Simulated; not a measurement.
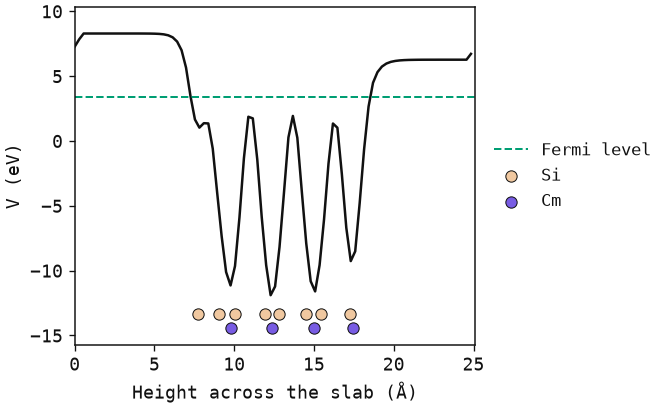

Plane-averaged electrostatic potential energy of an electron across the slab; circles at the bottom mark the heights of the atoms (positions after relaxation). System: a (101) slab cut from CmSi$_{2}$ (P6/mmm), ended by Cm above and Si below, 12 atoms in the cell. DFT PBE, scalar-relativistic, plane waves, PAW, spin-polarised, 9×7×1 k mesh, 420 eV cutoff, Gaussian smearing of 0.1 eV.

The work function is 2.86 eV at the right face and 4.88 eV at the left. The vacuum level is 2.02 eV higher at the left than at the right, so the slab carries a dipole along its normal; the ramp in the vacuum, at or near the edge of the plot, is the dipole correction that keeps each side flat. The outermost atoms are 9.8 Å apart, which leaves 15.4 Å of vacuum in a cell 25.1 Å high.

The run may have settled in a state above the lowest, so this need not be the ground state. Spin-orbit coupling is left out, which matters for Cm.

Cost: the PBE relaxation behind this (12 atoms in its input) took 15 min (wall time) on 4 threads of Arm Neoverse N1, with a peak memory of 2.8 GiB. The host was shared, and the program was a development build.
